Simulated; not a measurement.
**Quasiparticle gap of AsP (honeycomb bilayer)**

How far does one-shot GW move the PBE gap of AsP (honeycomb bilayer)?

Program: an electronic-structure code. Level of theory: PBE, then G0W0 on it, plane waves, PAW. Results are calculated unless marked as measured.

## 1. Set-up

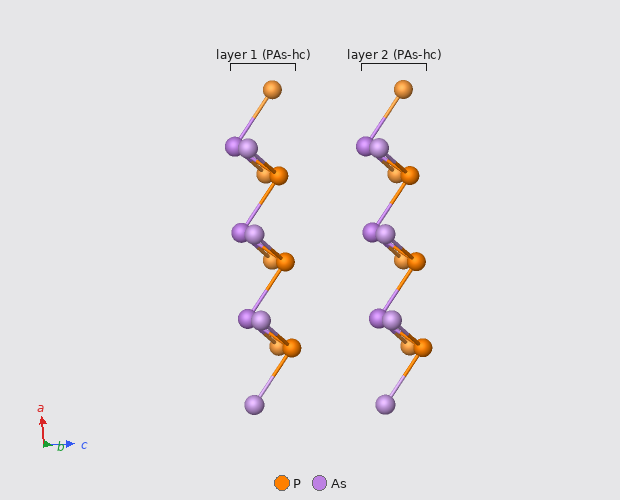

The cell as given, from the side, with the c axis across the page (phosphorus orange, arsenic purple). 3×1×1 cells are drawn. Some periodic images of atoms are drawn too.

The cell holds 4 atoms: 2 P and 2 As. Cell: a = 3.440 Å, b = 3.440 Å, c = 39.100 Å, α = 90.0°, β = 90.0°, γ = 120.0°. Regions: layer 1 (PAs-hc), 2 atoms (1 P and 1 As); layer 2 (PAs-hc), 2 atoms (1 P and 1 As). Vacuum lies along c.

Structure file:

```cif
data_structure
_symmetry_space_group_name_H-M 'P 1'
_symmetry_Int_Tables_number 1
_cell_length_a 3.4400
_cell_length_b 3.4400
_cell_length_c 39.1000
_cell_angle_alpha 90.000
_cell_angle_beta 90.000
_cell_angle_gamma 120.000
_cell_volume 400.70
loop_
_atom_site_label
_atom_site_type_symbol
_atom_site_fract_x
_atom_site_fract_y
_atom_site_fract_z
_atom_site_occupancy
P1 P 0.33333 0.66667 0.45780 1
As2 As 0.66667 0.33333 0.42404 1
P3 P 0.33333 0.66667 0.57596 1
As4 As 0.66667 0.33333 0.54220 1
```

The start is a generated structure, not a measured one. At the settings of the band run the largest force is still 0.11 eV/Å. The default PAW set here is soft_2. Its files were made with PBE. The Coulomb interaction is cut off across the vacuum.

## 2. Relaxation

A relaxation at this level of theory: leftover forces would pass straight into the levels.

This step: DFT, PBE-D3(BJ), plane waves, PAW.

input.yaml reads:

```yaml
crystal:
  lattice:
    - [3.44, 0.0, 0.0]
    - [-1.72, 2.979127389, 0.0]
    - [0.0, 0.0, 39.1]
  atoms:
    - { symbol: P, position: [0.3333333333, 0.6666666667, 0.4578005116] }
    - { symbol: As, position: [0.6666666667, 0.3333333333, 0.4240409208] }
    - { symbol: P, position: [0.3333333333, 0.6666666667, 0.5759590792] }
    - { symbol: As, position: [0.6666666667, 0.3333333333, 0.5421994884] }
  periodic: [true, true, false]
kpoints:
  mp_grid: { grid: [9, 9, 1] }
hamiltonian:
  xc: pbe
  dispersion: d3bj
scf:
  occupations: { method: fermi_dirac, width: 0.02 }
relax:
  f_tol: 0.01
  max_steps: 100
  cell: {}
```

Launch:

```console
$ dft run input.yaml --threads 4 --pin off --max-ram 17510MiB --backend cpu --events-out ev --progress --plain --runs-dir out
```

Numbers of over 12 decimals in the logs are rounded to 6 here.

The log of the run:

```text
Engine: dft, aarch64-unknown-linux-gnu
Pseudopotentials: kind: paw
Pseudopotential: P, paw, valence charge 5, recommended cutoff 420 eV (normal), P.paw
Pseudopotential: As, paw, valence charge 15, recommended cutoff 420 eV (normal), As.paw
Functional definition: PBE
  parameter kappa = 0.804
  parameter beta = 0.066725
  exchange = pbe_x(kappa = kappa, mu = beta*pi^2/3)
  correlation = pbe_c(beta = beta)
Crystal: 4 atoms, lattice volume = 400.705 Å³
Basis set: ecut = 420 eV, 7799 PW (Γ), exchange–correlation on 48×48×540 points (8 copies of the dense FFT grid, shifted against one another)
Bands: 24, of which v1, the nominal top of the filled ones, is band 20 counted from 1 (19 counted from 0)
Symmetry: 6 space group operations
Space group: P3m1 (ITA 156), of the structure as read, at distance tolerance 7.4e-5 Å
k-points: 12 of 81 (time reversal used)
Non-local potential: P, projectors of the file, l = 0: 2, l = 1: 2, l = 2: 2
Non-local potential: As, projectors of the file, l = 0: 2, l = 1: 2, l = 2: 3, l = 3: 1
PAW form: soft (Blöchl's): semilocal exchange-correlation on the pseudo side does not see the compensation charge
PAW one-centre angular grid: P, 110 points (default); XC on 64 Gauss nodes
PAW one-centre angular grid: As, 590 points (default); XC on 64 Gauss nodes
Initial density: superposition of atomic densities (neutral atoms: chi_scale 0, normalization atom), corrected by the library's trained network
Initial wavefunctions: pseudopotential atomic-orbital guess
Functional: x = pbe(κ = 0.804, μ = 0.219515), c = pbe(β = 0.066725)
SCF iter   1: F=—  HF=-11224.473505 eV  |F-HF|=—  |Δ(HF+E_count)|=         —  Δρ=1.18e-3  dr2=1.11e-1  ethr=1.77e-3  ⟨swp⟩=12.6  Hψ=1923  notcnv=0
preconditioner: auto → Resta (q_TF=auto, 1.858 Å⁻¹)  ε∞=2.0  [insulator: Δε(μ)=1.068 eV  Ē_g=8.502 eV  σ=0.020 eV  W_gap=1.00  n_scr=22 (ndim 8)  ℏωp=8.3 eV  f_vac=0.744  D(μ)=0.00/eV (n_scr^D=0)  ε∞_Penn≈2.0  vacuum switching on, ρ_ref=5.2e-3 e/Å³]
SCF iter   2: F=—  HF=-11224.478700 eV  |F-HF|=—  |Δ(HF+E_count)|=   5.20e-3  Δρ=2.20e-3  dr2=1.85e-1  ethr=2.77e-4  ⟨swp⟩=4.0  Hψ=592  notcnv=0
SCF iter   3: F=—  HF=-11224.459517 eV  |F-HF|=—  |Δ(HF+E_count)|=   1.92e-2  Δρ=6.69e-4  dr2=4.51e-3  ethr=2.77e-4  ⟨swp⟩=3.3  Hψ=496  notcnv=0
SCF iter   4: F=—  HF=-11224.459048 eV  |F-HF|=—  |Δ(HF+E_count)|=   4.70e-4  Δρ=2.17e-4  dr2=7.87e-4  ethr=1.13e-5  ⟨swp⟩=2.8  Hψ=580  notcnv=0
SCF iter   5: F=—  HF=-11224.459143 eV  |F-HF|=—  |Δ(HF+E_count)|=   9.56e-5  Δρ=1.68e-4  dr2=4.01e-4  ethr=1.97e-6  ⟨swp⟩=2.8  Hψ=481  notcnv=0
SCF iter   6: F=—  HF=-11224.459128 eV  |F-HF|=—  |Δ(HF+E_count)|=   1.50e-5  Δρ=8.57e-5  dr2=5.32e-5  ethr=1.00e-6  ⟨swp⟩=2.1  Hψ=341  notcnv=0
SCF iter   7: F=—  HF=-11224.459106 eV  |F-HF|=—  |Δ(HF+E_count)|=   2.26e-5  Δρ=2.49e-5  dr2=5.27e-6  ethr=1.33e-7  ⟨swp⟩=2.2  Hψ=418  notcnv=0
SCF iter   8: F=—  HF=-11224.459107 eV  |F-HF|=—  |Δ(HF+E_count)|=   1.64e-6  Δρ=4.94e-6  dr2=1.91e-7  ethr=1.32e-8  ⟨swp⟩=2.7  Hψ=445  notcnv=0
SCF iter   9: F=-11224.459107 eV  HF=-11224.459107 eV  |F-HF|=1.24e-8  |Δ(HF+E_count)|=   7.24e-8  Δρ=1.04e-6  dr2=7.21e-9  ethr=2.50e-10  ⟨swp⟩=6.5  Hψ=1308  notcnv=0
SCF 1 converged in 9 iterations: F = -11224.459107 eV  dr2 = 7.21e-9
  greatest PAW one-centre occupation: 0.999 electrons in one spin orbital (limit 2), on the As atom at site 3 (counted from 0), in its partial waves of l = 2
relax step   1: F+E_penalty+E_count = -11224.45910748 eV  Δ(F+E_penalty+E_count) = +0.000e0 eV  max|allowed force component| = 4.874e-2 eV/Å  Δτ_max = 0.0000 Å  P = -0.664 N/m  Ω = 400.705 Å³  fix = [c, alpha, beta]  reactions: c +0.000 N/m  (9 SCF iters, dr2 threshold 1.00e-7 eV, accepted)
[...]
relax step   2: F+E_penalty+E_count = -11224.46658731 eV  Δ(F+E_penalty+E_count) = -7.480e-3 eV  max|allowed force component| = 1.679e-1 eV/Å  Δτ_max = 0.1910 Å  P = +0.220 N/m  Ω = 396.644 Å³  energy of the carried Pulay correction = +1.094e-4 eV  fix = [c, alpha, beta]  reactions: c +0.000 N/m  (8 SCF iters, dr2 threshold 4.00e-7 eV, accepted)
[...]
relax step   3: F+E_penalty+E_count = -11224.47058182 eV  Δ(F+E_penalty+E_count) = -3.995e-3 eV  max|allowed force component| = 2.623e-2 eV/Å  Δτ_max = 0.0846 Å  P = -0.059 N/m  Ω = 398.269 Å³  energy of the carried Pulay correction = +6.551e-5 eV  fix = [c, alpha, beta]  reactions: c -0.000 N/m  (7 SCF iters, dr2 threshold 4.00e-7 eV, accepted)
[...]
relax step   4: F+E_penalty+E_count = -11224.47101674 eV  Δ(F+E_penalty+E_count) = -4.349e-4 eV  max|allowed force component| = 4.073e-3 eV/Å  Δτ_max = 0.0204 Å  P = -0.012 N/m  Ω = 398.122 Å³  energy of the carried Pulay correction = +6.947e-5 eV  fix = [c, alpha, beta]  reactions: c -0.000 N/m  (7 SCF iters, dr2 threshold 4.30e-8 eV, accepted)
[...]
relax step   5: F+E_penalty+E_count = -11224.47094856 eV  Δ(F+E_penalty+E_count) = +6.818e-5 eV  max|allowed force component| = 4.072e-3 eV/Å  Δτ_max = 0.0000 Å  P = -0.013 N/m  Ω = 398.122 Å³  fix = [c, alpha, beta]  reactions: c -0.000 N/m  stress off target by 1.30e-2 N/m on what of the cell is left free  SCF on the basis re-selected at this cell (its energy is not comparable with the rows above)  (7 SCF iters)
basis re-selected at this cell: Δ(F+E_penalty+E_count) = +6.818e-5 eV, ΔP = -0.001 N/m vs the last step (what re-selecting the basis moved, of the pressure what is left beyond the Pulay correction that the steps carried, after the strain that the cell walked since its last selection, with what the two solves' SCF thresholds leave and, on support functions, any second-order correction that the steps lacked; it is no m [...]
SCF converged after 7 iterations
Free energy (F): -11224.470949 eV
Harris-Foulkes:  -11224.470949 eV  (|F-HF|=1.06e-10)
Internal energy: -11224.470949 eV  (E = F + TS)
E sigma→0 (E₀):  -11224.470949 eV
Fermi energy:    -4.719781 eV
--- Per-component energies (eV) ---
  E_band       = -1035.397537
  E_kinetic    = 342.931247
  E_local      = -105473.012030  (includes V_loc(G=0)·N_el)
  E_nonlocal   = -1272.756693
  E_hartree    = 52597.439555
  E_xc         = -279.724774
  E_vxc        = -277.596109  (∫ρ·V_xc dr)
  E_paw        = -4808.337231  (= ΣΔE_a)
  E_vpaw       = 450.157107  (= ΣTr[D̂ρ^β])
  E_aug_tail   = 0.000023  (compensation charges beyond the density's cutoff)
  E_ewald      = 47670.095744
  E_disp       = -1.106789  (pairwise vdW)
  E_smearing   = -0.000000  (= −TS)
  E_closure    = 0.000000  (closes the sum)
  Σ components = -11224.470949   (vs F -11224.470949, Δ=0.00e0)
--- Forces (eV/Å), atoms counted from 1 ---
  atom   1  P     -0.00000000    -0.00000000     0.00383098
  atom   2  As     0.00000000     0.00000000    -0.00103419
  atom   3  P      0.00000000    -0.00000000     0.00127493
  atom   4  As     0.00000000     0.00000000    -0.00407160
  max |Σ_I F_I| component: 1.12e-7 eV/Å
--- 2D stress c σ (N/m, compression-positive) ---
       -0.012984      -0.000000       0.000000
       -0.000000      -0.012984       0.000000
        0.000000       0.000000      -0.000000
  P = ½ c Tr σ = -0.0130 N/m
--- Relaxed structure (4 steps of the walk, 4 accepted, 1 SCFs on fresh bases) ---
  F+E_penalty+E_count = -11224.47094856 eV   max|allowed force component| = 4.072e-3 eV/Å   (the final SCF, on the basis selected at the relaxed cell)
  cell:  # Å, volume = 398.1221 Å³
    - [3.428897, 0.0, 0]
    - [-1.714448, 2.969512, 0]
    - [0, 0, 39.1]
  atoms:
    - { symbol: P, position: [0.333333, 0.666667, 0.461046] }
    - { symbol: As, position: [0.666667, 0.333333, 0.427227] }
    - { symbol: P, position: [0.333333, 0.666667, 0.572769] }
    - { symbol: As, position: [0.666667, 0.333333, 0.538958] }
```

It took 11 s on 4 threads of Arm Neoverse V2, shared host; peak memory 0.63 GiB; 39 s of CPU time.

The steps of the relaxation:

```csv
step,energy less that of the first step (eV),largest force component (eV/Å),volume (Å³)
1,0.0000,0.0487,400.70
2,-0.0075,0.1679,396.64
3,-0.0115,0.0262,398.27
4,-0.0119,0.0041,398.12
5*,-0.0118,0.0041,398.12
```

Relaxation steps marked * repeat the geometry before them on a plane-wave basis chosen anew for their cell, so energy and pressure can jump there.

Forces are held to the 6 operations that the run works with; a distortion that breaks them can't arise in this run.

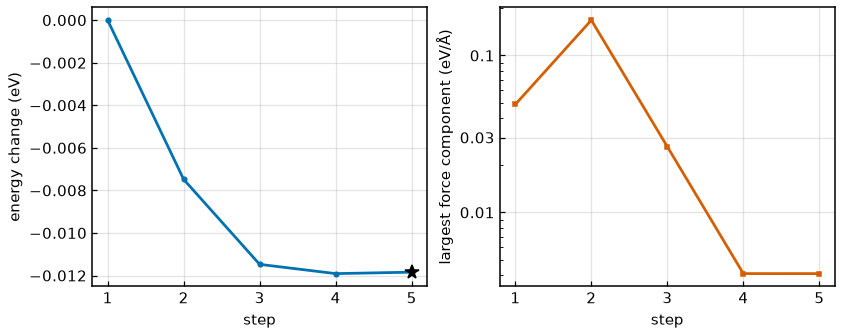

Energy and largest force along the relaxation. Stars mark steps on a basis chosen anew.

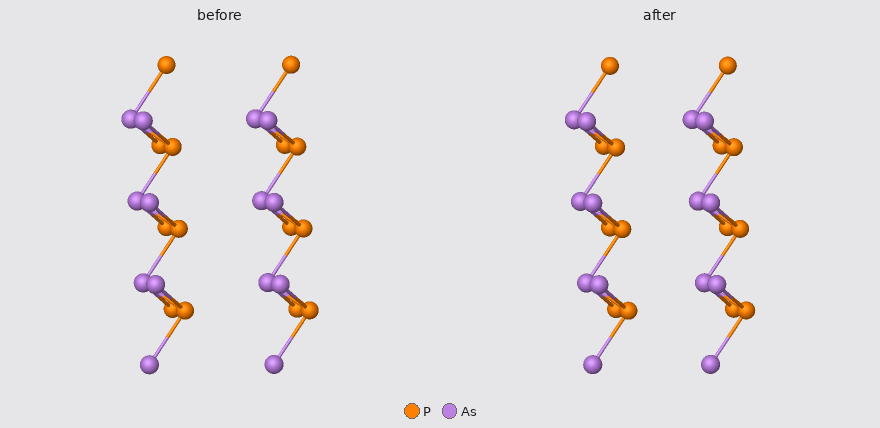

Before and after, at one scale.

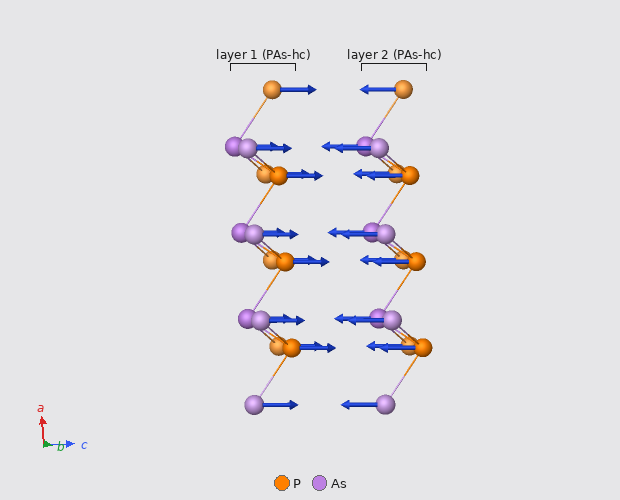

Displacements in the relaxation, exaggerated, measured against the changing cell; the longest in the cell stands for 0.13 Å. 3×1×1 cells are drawn. Some periodic images of atoms are drawn too.

```csv
cell as run,before,after,change
a (Å),3.440,3.429,-0.3 %
b (Å),3.440,3.429,-0.3 %
```

The atoms that moved most (Å, along periodic axes as changes of fractional coordinates times the final cell, across vacuum about the mean position):

```csv
atom,dx,dy,dz,length
P1,0.000,0.000,0.127,0.127
As4,0.000,0.000,-0.127,0.127
P3,0.000,0.000,-0.125,0.125
As2,0.000,0.000,0.125,0.125
```

Final coordinates:

```xyz
4
Lattice="3.4289 0.0000 0.0000 -1.7144 2.9695 0.0000 0.0000 0.0000 39.1000" Properties=species:S:1:pos:R:3
P     0.0000    1.9797   18.0269
As    1.7144    0.9898   16.7046
P     0.0000    1.9797   22.3953
As    1.7144    0.9898   21.0733
```

## 3. The PBE band structure

Levels along a band path, at the cheap level, show where the edges lie and whether the meshes to come will hold them.

This step: DFT, PBE, plane waves, PAW.

The cell differs from the one that the last finished run ended in (c 39.100 → 34.600 Å).

input.yaml reads:

```yaml
crystal:
  lattice:
    - [3.4288969082, 0.0, 0.0]
    - [-1.7144484541, 2.9695118294, 0.0]
    - [0.0, 0.0, 34.6]
  atoms:
    - { symbol: P, position: [0.3333333333, 0.6666666667, 0.4559815714] }
    - { symbol: As, position: [0.6666666667, 0.3333333333, 0.417764162] }
    - { symbol: P, position: [0.3333333333, 0.6666666667, 0.582235838] }
    - { symbol: As, position: [0.6666666667, 0.3333333333, 0.5440271961] }
  periodic: [true, true, false]
kpoints:
  mp_grid: { grid: [6, 6, 1] }
  band_path:
    path:
      - [0, 0, 0]
      - [0.5, 0, 0]
      - [0.3333333333333, 0.3333333333333, 0]
      - [0, 0, 0]
    npoints: 10
hamiltonian:
  xc: pbe
scf:
  occupations: { method: fermi_dirac, width: 0.02 }
  n_extra_bands: 5
output:
  eigenvalues: true
  forces: true
  stress: true
  write_density: true
  write_potential: true
  elf: true
  volumetric_format: npy
```

The log of the run:

```text
[...]
Crystal: 4 atoms, lattice volume = 352.302 Å³
Basis set: ecut = 420 eV, 6859 PW (Γ), exchange–correlation on 48×48×480 points (8 copies of the dense FFT grid, shifted against one another)
Bands: 25, of which v1, the nominal top of the filled ones, is band 20 counted from 1 (19 counted from 0)
Symmetry: 6 space group operations
[...]
k-points: 7 of 36 (time reversal used)
[...]
SCF iter   1: F=—  HF=-11223.333936 eV  |F-HF|=—  |Δ(HF+E_count)|=         —  Δρ=1.31e-3  dr2=1.23e-1  ethr=1.77e-3  ⟨swp⟩=13.0  Hψ=1243  notcnv=0
[...]
SCF iter   9: F=-11223.319890 eV  HF=-11223.319890 eV  |F-HF|=1.01e-8  |Δ(HF+E_count)|=   7.42e-8  Δρ=1.45e-6  dr2=1.09e-8  ethr=2.50e-10  ⟨swp⟩=19.7  Hψ=1751  notcnv=0
SCF 1 converged in 9 iterations: F = -11223.319890 eV  dr2 = 1.09e-8
[...]
NSCF: frozen V_eff on 31 k-points
SCF converged after 9 iterations
Free energy (F): -11223.319890 eV
[...]
Internal energy: -11223.319890 eV  (E = F + TS)
E sigma→0 (E₀):  -11223.319890 eV
Fermi energy:    -4.736040 eV
[...]
--- Forces (eV/Å), atoms counted from 1 ---
  atom   1  P      0.00000000     0.00000000    -0.09193073
  atom   2  As     0.00000000     0.00000000    -0.06616764
  atom   3  P      0.00000000     0.00000000     0.05160455
  atom   4  As     0.00000000     0.00000000     0.10645930
  max |Σ_I F_I| component: 3.45e-5 eV/Å
--- 2D stress c σ (N/m, compression-positive) ---
        2.025516       0.000000       0.000000
        0.000000       2.025516       0.000000
        0.000000       0.000000       0.000000
  P = ½ c Tr σ = 2.0255 N/m
--- Band table (eV; the first three rows and the last of 7) ---
  k-point 0: bands = [... 16 lower, -5.9523, -5.5582, -5.5582, -5.2029, -3.0719, -2.4619, -2.1789, -2.1789, ... 1 higher]
  k-point 1: bands = [... 16 lower, -6.7025, -6.6836, -6.2866, -5.1499, -3.3337, -2.8352, -1.4564 (-1.4563°), -1.1346, ... 1 higher]
  k-point 2: bands = [... 16 lower, -7.6320, -7.2329, -6.5653, -6.1746, -4.3211, -3.4178, -2.0130, -1.1501, ... 1 higher]
  k-point 6: bands = [... 16 lower, -8.1706, -8.1479, -7.3116, -7.2155, -4.2897, -3.1713, -1.4712, -1.3114, ... 1 higher]
  ° read free of the cell's end (the report's vacuum.weakly_bound_levels)
```

Run time: 3.8 s. Hardware: 4 threads; peak memory 0.62 GiB; 14 s of CPU time.

Reading the cycles: dr2 is the Hartree energy of the density residual (eV), the measure of convergence; HF is the Harris–Foulkes estimate of the energy, which meets the free energy F at convergence.

Numbers from this step:

```yaml
filled_bands: 20
gap: 0.7667 eV
valence_top_at: k = (0.067, 0.067, 0.000)
conduction_bottom_at: k = (0.350, 0.000, 0.000)
least_direct_gap: 1.542 eV
cell_height: 34.6 Å
thickness_between_outer_atoms: 5.691 Å
ionisation_potential_top_face: 5.534 eV
electron_affinity_top_face: 4.767 eV
```

The gap is indirect, with the least direct gap 0.78 eV higher.

Electronic bands along the path, in eV, zero at the top of the highest nominally filled band:

```csv
point,band 17,band 18,band 19,band 20,band 21,band 22,band 23,band 24
Γ,-0.85,-0.46,-0.46,-0.10,2.03,2.64,2.92,2.92
M,-2.89,-2.62,-2.49,-1.81,1.11,1.47,2.35,3.47
K,-3.07,-3.05,-2.21,-2.12,0.81,1.93,3.63,3.79
Γ,-0.85,-0.46,-0.46,-0.10,2.03,2.64,2.92,2.92
```

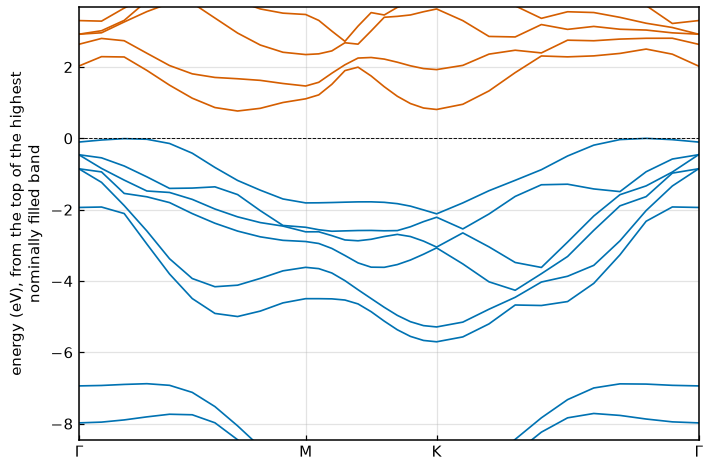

Electronic bands along the path; lines of filled and empty bands in two colours.

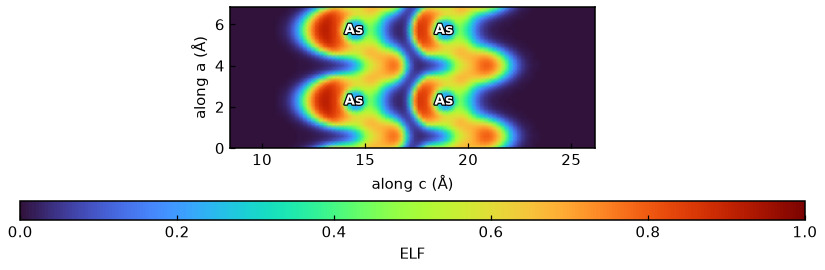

ELF in the ca plane at fractional y = 0.333, with atoms of As within 0.2 Å of it. It is the smooth field of the valence electrons, not physical close to the nuclei. The far vacuum is left out of the map.

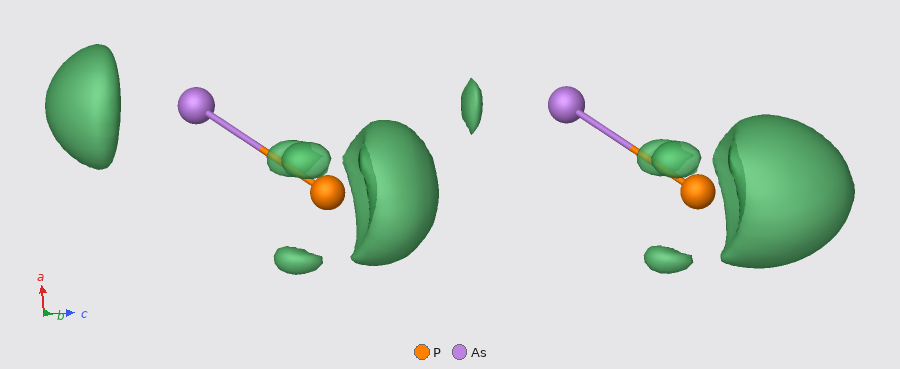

Surface of ELF = 0.85.

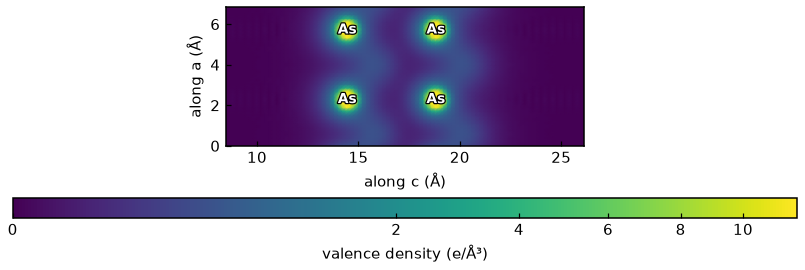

Valence density in the ca plane at fractional y = 0.333, with atoms of As within 0.2 Å of it. It is the smooth field of the valence electrons, not physical close to the nuclei. The colour scale is stretched toward low values. The far vacuum is left out of the map.

(Part 1 of 2 ends here.)

[Paths, hosts, dates, memory and timing lines, banners, echoed tables and standing remarks are left out of the program output.]

[Logs are printed without paths, hosts, clocks, repeated set-up lines and the standing remarks that a program may print on its own settings, such as how far it seeks lower states.]

[Runs of the session that timed out or met a known fault of the program may be left out.]

[Cells called generated may have been cut or substituted from an entry of the Crystallography Open Database or the Materials Project.]

[Hosts, paths, dates, database ids (printed as entryN), source tags and the programs' standing remarks are cut or masked in the printed files.]
